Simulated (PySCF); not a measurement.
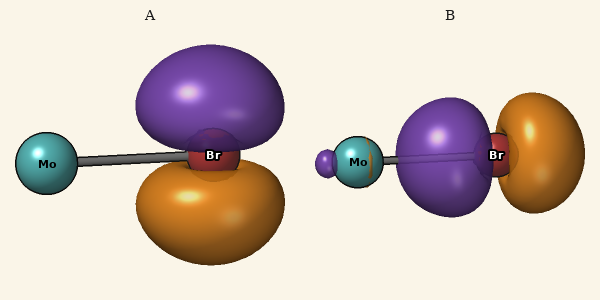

Figure 1: MoBr (charge −1, septet). Two frontier β-spin orbitals, each drawn at the value that holds 80 % of its norm (orange and purple are the two phases), in no order; of a degenerate pair one member is drawn.

Core potentials replace the inner electrons of Mo.

Computed with PySCF 2.14.0, PBE0/def2-TZVPPD, non-relativistic Hamiltonian with scalar-relativistic core potentials where named, at a bond length of 2.693 Å.

Label each orbital by symmetry, say whether it is occupied, and order them by energy.

Orbital B: σ, occupied in this spin, −3.57 eV; mainly on Br (90 %).
Orbital A: π, occupied in this spin, −2.91 eV; mainly on Br (100 %).
